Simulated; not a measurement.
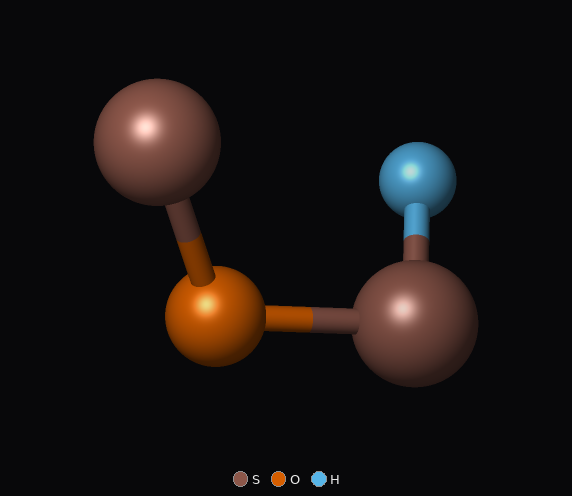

A ball-and-stick model of a molecule.

The species has charge −1 and is a spin singlet. The geometry was computed by an optimisation with PBE0-D4/def2-TZVPD. No frequency run is at hand to confirm it as a minimum.

### Which formula does it have?

HOS2(-), 4 atoms: 1 hydrogen, 1 oxygen and 2 sulfur.

### Give the symmetry (Schoenflies symbol).

C1.

Timing: the PBE0-D4/def2-TZVPD relaxation behind this (4 atoms in its input) needed 18 s of wall time on 2 threads of Arm Neoverse V1. The host was shared with other jobs. The program was a development build.
